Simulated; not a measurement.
System: zincblende BAs, space group F-43m, 2 atoms in the primitive cell; at the first point, cubic a = 4.784 Å, relaxed at zero pressure beforehand. The cell is squeezed uniformly and kept in this structure, whether or not it stays the stable one. r2SCAN, all-electron LAPW, no spin polarisation, no spin-orbit coupling, 15×15×15 k mesh, Fermi-Dirac smearing of 0.1 eV.

> How will the gap change from 0.1 GPa to 522 GPa?

The gap falls from 1.37 eV at 0.1 GPa to 0.45 eV at 522 GPa.

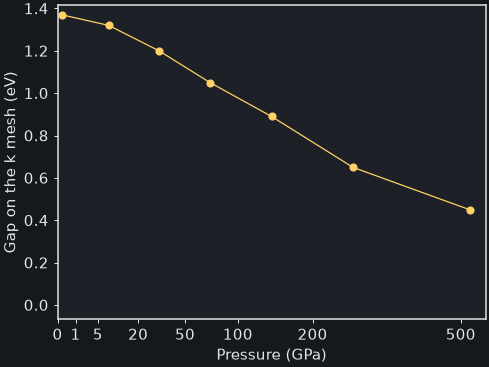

Smallest gap on the k mesh (the pressure axis goes as the square root).

```
pressure  gap (eV)  V/V0
 0.1 GPa      1.37  1.00
   8 GPa      1.32  0.95
  32 GPa      1.20  0.85
  72 GPa      1.05  0.75
 141 GPa      0.89  0.65
 268 GPa      0.65  0.55
 522 GPa      0.45  0.45
```

Spin-orbit coupling is left out, which matters for As. LDA, GGA and most meta-GGA functionals understate gaps. A mesh with an odd division misses points of the zone boundary, where band edges can lie.

Time and hardware: 7 timed runs behind this (inputs of 2 atoms) took 30 to 36 s of wall time each (median 31 s), on one thread of Arm Neoverse V2. Launch command: `dft run input.yaml --threads 1 --pin off --max-ram 2048MiB --backend cpu --events-out ev --progress --plain --runs-dir out`. The hosts were shared, and the program was a development build.
